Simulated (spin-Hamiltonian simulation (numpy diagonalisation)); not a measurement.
# Tetrahedral Co²⁺: spin levels against field

Levels of a spin Hamiltonian for high-spin Co²⁺ in a tetrahedral site with the field along x. Spin S = 3/2; g = 2.2746, 2.2711 and 2.2279 along x, y and z; D = 46900 MHz; E = 10600 MHz.

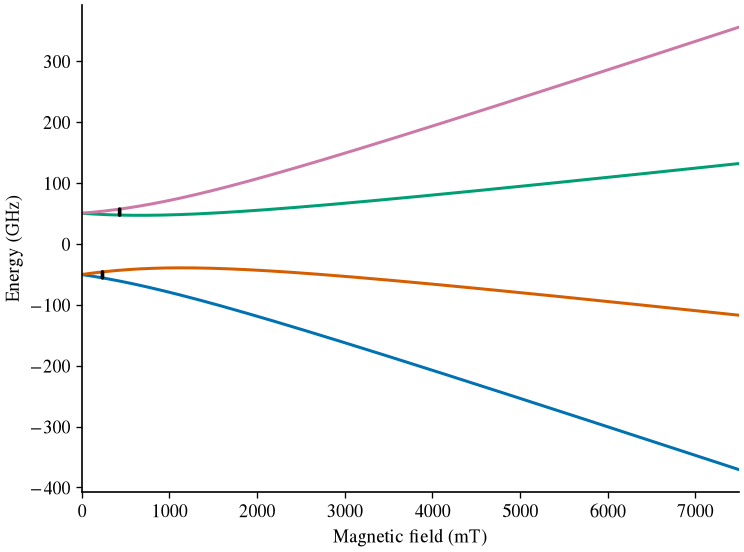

The diagram has 4 levels: 2S + 1 = 4 for the electron spin; the nucleus is left out. At zero field they fall into two groups, 101000 MHz apart. The splitting is the zero-field splitting of the electron spin. Short strokes mark the allowed transitions at 9.8 GHz: 237.4 mT and 433.2 mT. Levels 2 and 3, counted from below, come closest at 926 mT, where 87000 MHz still part them.

Values given without a source come from calculations.
